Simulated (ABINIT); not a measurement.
Run report: Na$_{2}$Sc, positron calculation (part 1 of 2)

Na$_{2}$Sc (3 atoms in the cell), computed with Kohn-Sham DFT of a periodic cell, BLYP, JTH PAW PBE v2.0, no spin polarisation (ABINIT 10.8.3).

The structure was made by swapping elements on the sites of another compound; it need not be a known phase.

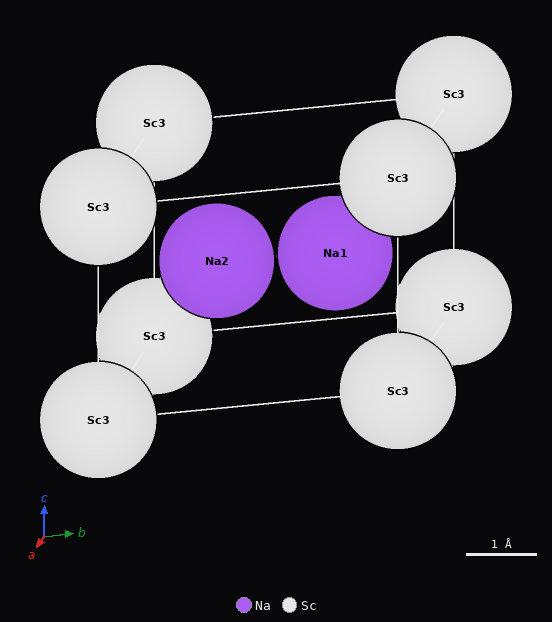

**Figure 1.** The structure as given in the input (spheres-only view of the cell of the calculation, seen slightly off an axis; atoms are numbered from 1 in the order of the input). An atom can appear more than once, as a periodic image.

Input file
```
ndtset 2

pp_dirpath "./"
pseudos "Na.GGA_PBE-JTH.xml, Sc.GGA_PBE-JTH.xml"

acell 4.59480145 4.5948014466 3.19116777 Angstrom
rprim
     1.0000000000     0.0000000000     0.0000000000
    -0.4999999993     0.8660254042     0.0000000000
     0.0000000000     0.0000000000     1.0000000000
ntypat 2
znucl 11 21
natom 3
typat 1 1 2
xred
            1/3            2/3   0.4300000100
            2/3            1/3   0.5699999900
            0.0            0.0            0.0

ecut 40.0
pawecutdg 62.0

ixc -106131

nstep 80

iomode 3
prteig 0
prtebands 0
prtwf 0

kptopt1 1
ngkpt1 5 5 6
nshiftk1 1
shiftk1 0.0 0.0 0.0
nband1 19
occopt1 7
tsmear1 0.00367493
tolvrs1 1.0e-10
prtden1 1

positron2 1
ixcpositron2 1
getden2 1
kptopt2 0
nkpt2 1
kpt2 0.0 0.0 0.0
nband2 1
occopt2 2
occ2 1.0
posocc2 1.0
toldfe2 1.0e-7
nline2 10
nnsclo2 2
optforces2 0
optstress2 0
prtden2 0
```

Hardware: 1 thread of Arm Neoverse V1, 24 GiB of memory available, shared host.

Launch command:
```bash
abinit run.abi > log 2>&1
```

What the program printed
```
.Version 10.8.3 of ABINIT
 DATASET    1 : space group P-3 m 1 (#164); Bravais hP (primitive hexag.)
================================================================================
 Values of the parameters that define the memory need for DATASET  1.
     intxc =       0    ionmov =       0      iscf =      17    lmnmax =      18
     lnmax =       6     mgfft =      50  mpssoang =       3    mqgrid =    3001
     natom =       3  nloc_mem =       2    nspden =       1   nspinor =       1
    nsppol =       1      nsym =      12    n1xccc =       1    ntypat =       2
    occopt =       7   xclevel =       2
       mpw =        4793          nfft =       90000          nkpt =          24
 PAW method is used; the additional fine FFT grid is defined by:
   mgfftf=        64    nfftf =    184320
================================================================================
================================================================================

 DATASET    2 : space group P-3 m 1 (#164); Bravais hP (primitive hexag.)
================================================================================
 Values of the parameters that define the memory need for DATASET  2.
     intxc =       0    ionmov =       0      iscf =      17    lmnmax =      18
     lnmax =       6     mgfft =      50  mpssoang =       3    mqgrid =    3001
     natom =       3  nloc_mem =       2    nspden =       1   nspinor =       1
    nsppol =       1      nsym =      12    n1xccc =       1    ntypat =       2
    occopt =       2   xclevel =       2
       mpw =        2373          nfft =       90000          nkpt =           1
 PAW method is used; the additional fine FFT grid is defined by:
   mgfftf=        64    nfftf =    184320
================================================================================
================================================================================

--------------------------------------------------------------------------------
------------- Echo of variables that govern the present computation ------------
--------------------------------------------------------------------------------
 -outvars: echo values of preprocessed input variables --------
            acell      8.6829163434E+00  8.6829163370E+00  6.0304331071E+00 Bohr
              amu      2.29897680E+01  4.49559100E+01
             ecut      4.00000000E+01 Hartree
           getden1          0
           getden2          1
              ixc     -106131
           jdtset        1    2
           kptopt1          1
           kptopt2          0
         kptrlatt        5    0    0      0    5    0      0    0    6
          kptrlen1     3.61825986E+01
          kptrlen2     3.00000000E+01
            natom           3
            nband1         19
            nband2          1
           ndtset           2
            ngfft          50      50      36
          ngfftdg          64      64      45
             nkpt1         24
             nkpt2          1
            nline1          4
            nline2         10
           nnsclo1          0
           nnsclo2          2
            nstep          80
             nsym          12
           ntypat           2
           occopt1          7
           occopt2          2
        optforces1          2
        optforces2          0
        optstress1          1
        optstress2          0
        pawecutdg      6.20000000E+01 Hartree
         positron1          0
         positron2          1
           prtden1          1
           prtden2          0
        prtebands           0
           prteig           0
            prtwf           0
            rprim      1.0000000000E+00  0.0000000000E+00  0.0000000000E+00
                      -4.9999999930E-01  8.6602540420E-01  0.0000000000E+00
                       0.0000000000E+00  0.0000000000E+00  1.0000000000E+00
           shiftk1     0.00000000E+00  0.00000000E+00  0.00000000E+00
           shiftk2     5.00000000E-01  5.00000000E-01  5.00000000E-01
          spgroup         164
           toldfe1     0.00000000E+00 Hartree
           toldfe2     1.00000000E-07 Hartree
           tolvrs1     1.00000000E-10
           tolvrs2     0.00000000E+00
           tsmear1     3.67493000E-03 Hartree
           tsmear2     1.00000000E-02 Hartree
            typat      1  1  2
           useylm           1
           xangst      3.2775735167E-09  2.6528098533E+00  1.3722021730E+00
                       2.2974007266E+00  1.3264049267E+00  1.8189655970E+00
                       0.0000000000E+00  0.0000000000E+00  0.0000000000E+00
            xcart      6.1937163041E-09  5.0130840869E+00  2.5930862964E+00
                       4.3414581748E+00  2.5065420435E+00  3.4373468108E+00
                       0.0000000000E+00  0.0000000000E+00  0.0000000000E+00
             xred      3.3333333333E-01  6.6666666667E-01  4.3000001000E-01
                       6.6666666667E-01  3.3333333333E-01  5.6999999000E-01
                       0.0000000000E+00  0.0000000000E+00  0.0000000000E+00
            znucl       11.00000   21.00000

================================================================================

 chkinp: Checking input parameters for consistency, jdtset=   1.

 chkinp: Checking input parameters for consistency, jdtset=   2.

================================================================================
== DATASET  1 ==================================================================

--- !DatasetInfo
iteration_state: {dtset: 1, }
dimensions: {natom: 3, nkpt: 24, mband: 19, nsppol: 1, nspinor: 1, nspden: 1, mpw: 4793, }
cutoff_energies: {ecut:  40.0, pawecutdg:  62.0, }
electrons: {nelect:   2.90000000E+01, charge:   0.00000000E+00, occopt:   7.00000000E+00, tsmear:   3.67493000E-03, }
meta: {optdriver: 0, ionmov: 0, optcell: 0, iscf: 17, paral_kgb: 0, }
...

 Real(R)+Recip(G) space primitive vectors, cartesian coordinates (Bohr,Bohr^-1):
 R(1)=  8.6829163  0.0000000  0.0000000  G(1)=  0.1151687  0.0664927  0.0000000
 R(2)= -4.3414582  7.5196261  0.0000000  G(2)=  0.0000000  0.1329853  0.0000000
 R(3)=  0.0000000  0.0000000  6.0304331  G(3)=  0.0000000  0.0000000  0.1658256
 Unit cell volume ucvol=  3.9374075E+02 bohr^3
 Angles (23,13,12)=  9.00000000E+01  9.00000000E+01  1.20000000E+02 degrees

 Coarse grid specifications (used for wave-functions):

 getcut: wavevector=  0.0000  0.0000  0.0000  ngfft=  50  50  36
         ecut(hartree)=     40.000   => boxcut(ratio)=   2.02314

 Fine grid specifications (used for densities):

 getcut: wavevector=  0.0000  0.0000  0.0000  ngfft=  64  64  45
         ecut(hartree)=     62.000   => boxcut(ratio)=   2.05846

--- Pseudopotential description ------------------------------------------------
- pspini: atom type   1  psp file is ./Na.GGA_PBE-JTH.xml
 Pseudopotential format is: paw10
 basis_size (lnmax)=  4 (lmn_size=  8), orbitals=   0   0   1   1
 Spheres core radius: rc_sph= 1.60198715
 Shapefunction is SIN type: shapef(r)=[sin(pi*r/rshp)/(pi*r/rshp)]**2
 Radius for shape functions =  1.40530451
 Compensation charge density is not taken into account in XC energy/potential

- pspini: atom type   2  psp file is ./Sc.GGA_PBE-JTH.xml
 Pseudopotential format is: paw10
 basis_size (lnmax)=  6 (lmn_size= 18), orbitals=   0   0   1   1   2   2
 Spheres core radius: rc_sph= 2.41050872
 Shapefunction is BESSEL type: shapef(r,l)=aa(1,l)*jl(q(1,l)*r)+aa(2,l)*jl(q(2,l)*r)
 Radius for shape functions =  2.10063212
 Compensation charge density is not taken into account in XC energy/potential

   1.50490708E+03                                ecore*ucvol(ha*bohr**3)
--------------------------------------------------------------------------------

================================================================================

--- !BeginCycle
iteration_state: {dtset: 1, }
solver: {iscf: 17, nstep: 80, nline: 4, wfoptalg: 10, }
tolerances: {tolvrs: 1.00E-10, }
...

     iter   Etot(hartree)      deltaE(h)  residm     nres2
 ETOT  1  -138.78287306454    -1.388E+02 5.380E+00 2.199E+02
 ETOT  2  -143.70784767572    -4.925E+00 3.933E-01 2.482E+02
 ETOT  3  -143.36589686792     3.420E-01 1.154E-01 8.099E+01
 ETOT  4  -143.21600966904     1.499E-01 8.649E-02 1.886E+01
 ETOT  5  -143.20058480510     1.542E-02 4.993E-02 1.138E+01
 ETOT  6  -143.18124029758     1.934E-02 3.336E-02 3.779E+00
 ETOT  7  -143.17661500960     4.625E-03 3.955E-02 8.722E-01
 ETOT  8  -143.17562789032     9.871E-04 9.215E-04 3.590E-01
 ETOT  9  -143.17562601157     1.879E-06 6.645E-04 3.678E-01
 ETOT 10  -143.17483482042     7.912E-04 2.727E-04 4.692E-03
 ETOT 11  -143.17486216324    -2.734E-05 1.341E-04 5.594E-04
 ETOT 12  -143.17486188245     2.808E-07 8.499E-05 1.173E-04
 ETOT 13  -143.17486165049     2.320E-07 4.526E-05 1.786E-05
 ETOT 14  -143.17486164656     3.930E-09 5.966E-05 7.518E-06
 ETOT 15  -143.17486163487     1.169E-08 3.366E-05 7.228E-07
 ETOT 16  -143.17486163431     5.644E-10 4.206E-05 3.049E-08
 ETOT 17  -143.17486163432    -1.211E-11 2.500E-05 1.159E-09
 ETOT 18  -143.17486163431     8.100E-12 2.931E-05 1.386E-10
 ETOT 19  -143.17486163431    -5.684E-14 1.840E-05 1.457E-11

 At SCF step   19       nres2   =  1.46E-11 < tolvrs=  1.00E-10 =>converged.

 Cartesian components of stress tensor (hartree/bohr^3)
  sigma(1 1)= -7.09110279E-04  sigma(3 2)=  0.00000000E+00
  sigma(2 2)= -7.09110275E-04  sigma(3 1)=  0.00000000E+00
  sigma(3 3)= -4.33413177E-04  sigma(2 1)= -1.11170953E-11

--- !ResultsGS
iteration_state: {dtset: 1, }
comment   : Summary of ground state results
lattice_vectors:
- [  8.6829163,   0.0000000,   0.0000000, ]
- [ -4.3414582,   7.5196261,   0.0000000, ]
- [  0.0000000,   0.0000000,   6.0304331, ]
lattice_lengths: [   8.68292,    8.68292,    6.03043, ]
lattice_angles: [ 90.000,  90.000, 120.000, ] # degrees, (23, 13, 12)
lattice_volume:   3.9374075E+02
convergence: {deltae: -5.684E-14, res2:  1.457E-11, residm:  1.840E-05, diffor: null, }
etotal    :  -1.43174862E+02
entropy   :   0.00000000E+00
fermie    :   1.71969877E-01
cartesian_stress_tensor: # hartree/bohr^3
- [ -7.09110279E-04,  -1.11170953E-11,   0.00000000E+00, ]
- [ -1.11170953E-11,  -7.09110275E-04,   0.00000000E+00, ]
- [  0.00000000E+00,   0.00000000E+00,  -4.33413177E-04, ]
pressure_GPa:   1.8159E+01
xred      :
- [  3.3333E-01,   6.6667E-01,   4.3000E-01, Na]
- [  6.6667E-01,   3.3333E-01,   5.7000E-01, Na]
- [  0.0000E+00,   0.0000E+00,   0.0000E+00, Sc]
cartesian_forces: # hartree/bohr
- [ -6.61564569E-28,  -4.96540827E-27,   9.36119914E-04, ]
- [ -6.61564569E-28,   4.20149930E-27,  -9.36119914E-04, ]
- [  1.32312914E-27,   7.63908963E-28,   3.61400724E-20, ]
force_length_stats: {min:   3.61400724E-20, max:   9.36119914E-04, mean:   6.24079943E-04, }
...

 Integrated electronic density in atomic spheres:
 ------------------------------------------------
 Atom  Sphere_radius  Integrated_density
    1        1.60199          7.65250866
    2        1.60199          7.65250866
    3        2.41051          9.24057448

================================================================================

 ----iterations are completed or convergence reached----

 Mean square residual over all n,k,spin=   95.014E-09; max=  18.404E-06
 reduced coordinates (array xred) for    3 atoms
       0.333333333333      0.666666666667      0.430000010000
       0.666666666667      0.333333333333      0.569999990000
       0.000000000000      0.000000000000      0.000000000000
 rms dE/dt=  2.6612E-03; max dE/dt=  5.6452E-03; dE/dt below (all hartree)
    1       0.000000000000      0.000000000000     -0.005645208524
    2       0.000000000000     -0.000000000000      0.005645208524
    3       0.000000000000      0.000000000000      0.000000000000

 cartesian coordinates (angstrom) at end:
    1      0.00000000327757     2.65280985334034     1.37220217301168
    2      2.29740072663879     1.32640492667017     1.81896559698832
    3      0.00000000000000     0.00000000000000     0.00000000000000
```

Run time: the ABINIT run behind this (3 atoms in its input) took 1.8 min of wall time on one thread of Arm Neoverse V1. The machine was shared with other jobs, which can slow a run.
